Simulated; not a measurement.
```xyz
6
charge 1, multiplicity 1
O    -1.1847    0.4762   -0.8219
S     0.5485   -1.4621    0.4708
S     2.1319   -0.4581    0.5050
H    -1.9405    0.1940   -1.3518
H    -1.4068    1.3157   -0.4007
H    -0.4160   -0.4829   -0.1558
```

Describe the molecule in this file.

The species is H₃OS₂⁺. Judged by distances it falls into 2 fragments: H2O, HS2. This geometry has C1 symmetry. Coordination: 1 O bent; 1 S bent.

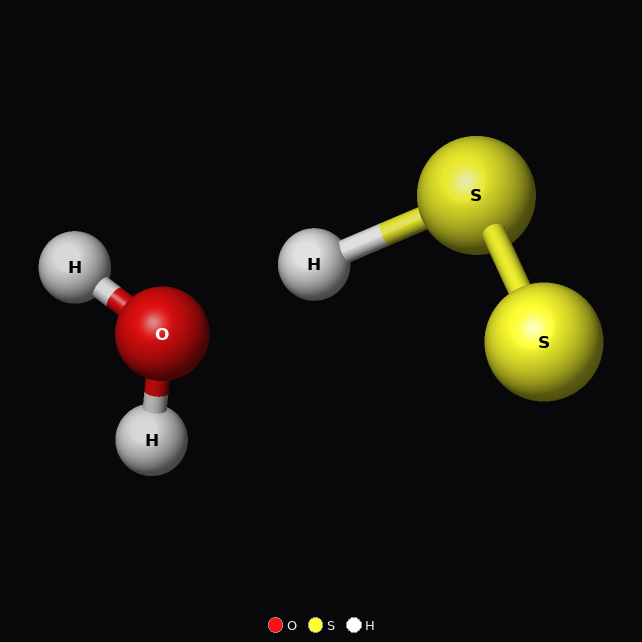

(Drawn from a calculation with the program.)

Cost: the B3LYP-D4/def2-TZVPP run behind this (6 atoms in its input) took 1.9 s of wall time on 2 threads of Arm Neoverse V2. The host was shared with other jobs. The program was a development build.
